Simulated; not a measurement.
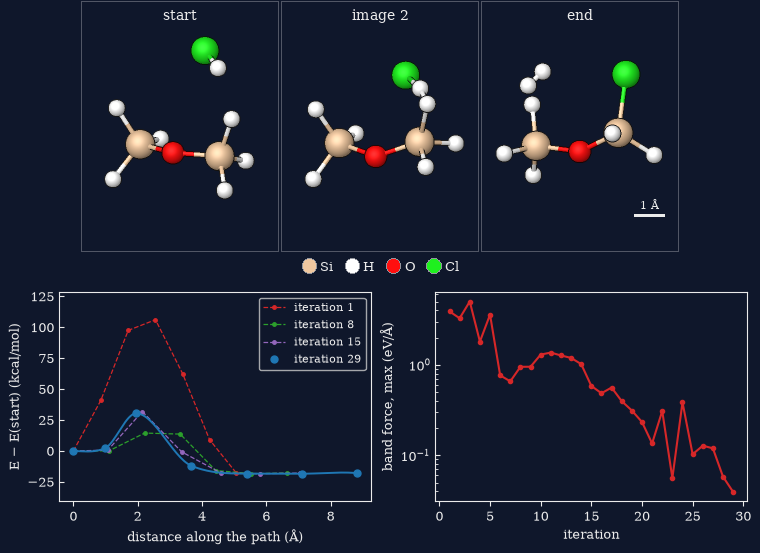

NEB run on Si2H7OCl. Images are numbered from 0 (start) to 6 (end). The plot follows the band through its iterations. Style: ball-and-stick. Shown at a tilt.

Theory: RKS PBE0-D4/def2-SVP.

The input:
```yaml
crystal:
  periodic: [false, false, false]
  atoms:
    - {symbol: Si, position_ang: [-1.046943, 0.891723, -0.801064]}
    - {symbol: H, position_ang: [-0.026658, 1.936684, -1.112110]}
    - {symbol: O, position_ang: [-0.308944, -0.546687, -0.619569]}
    - {symbol: Si, position_ang: [0.261409, -1.702389, 0.392867]}
    - {symbol: H, position_ang: [-1.996651, 0.816634, -1.936798]}
    - {symbol: H, position_ang: [-1.760128, 1.286854, 0.440699]}
    - {symbol: H, position_ang: [1.522441, 1.954321, 0.246163]}
    - {symbol: Cl, position_ang: [2.074182, 1.534328, 1.326047]}
    - {symbol: H, position_ang: [-0.081212, -1.367863, 1.798973]}
    - {symbol: H, position_ang: [1.732080, -1.808589, 0.239553]}
    - {symbol: H, position_ang: [-0.369679, -2.994916, 0.025139]}
basis:
  gaussian: {orbitals: def2-SVP}
hamiltonian: {xc: pbe0, dispersion: d4}
neb:
  images: 5
  climbing: true
  max_iterations: 40
  initial_path: idpp
  final_atoms:
    - {symbol: Si, position_ang: [-1.254932, 0.994735, 0.543133]}
    - {symbol: H, position_ang: [1.265731, 0.844187, -2.107652]}
    - {symbol: O, position_ang: [-0.728400, -0.528080, 0.410826]}
    - {symbol: Si, position_ang: [0.499327, -1.599449, 0.216576]}
    - {symbol: H, position_ang: [-1.626037, 1.528696, -0.784434]}
    - {symbol: H, position_ang: [-2.384127, 1.033851, 1.494280]}
    - {symbol: H, position_ang: [1.430807, 1.304416, -1.542936]}
    - {symbol: Cl, position_ang: [0.231113, 2.197723, 1.292800]}
    - {symbol: H, position_ang: [0.180288, -2.809839, 1.011172]}
    - {symbol: H, position_ang: [1.775486, -1.005219, 0.684698]}
    - {symbol: H, position_ang: [0.610643, -1.960920, -1.218563]}
```

Run as
```bash
dft run in.yaml --threads 4 --pin off --events-out ev --progress --plain --max-ram 9574MiB
```

> Judge this run.

The run is converged, with reservations. The band converged in 29 iterations. The largest component of the band force went from 3.9 to 0.039 eV/Å. The climbing image converged on the top of the path. The largest force component is 0.53 eV/Å at the start and 0.62 eV/Å at the end; unless such forces sit on atoms held in place, that end is no minimum, and the barrier measured from it can be far off. The first iteration put the highest image at 106.2 kcal/mol. The energy climbs by 30.4 kcal/mol to image 2 and then falls by 48.3 kcal/mol, so the end point sits at −17.8 kcal/mol. Image 5 lies below both ends, at −18.4 kcal/mol, so an end isn't at the bottom of its valley.

Time and hardware: the run behind this (11 atoms in its input) needed 6.9 min (wall time) on 4 threads of AMD EPYC. The host was shared with other jobs. The program was a development build.
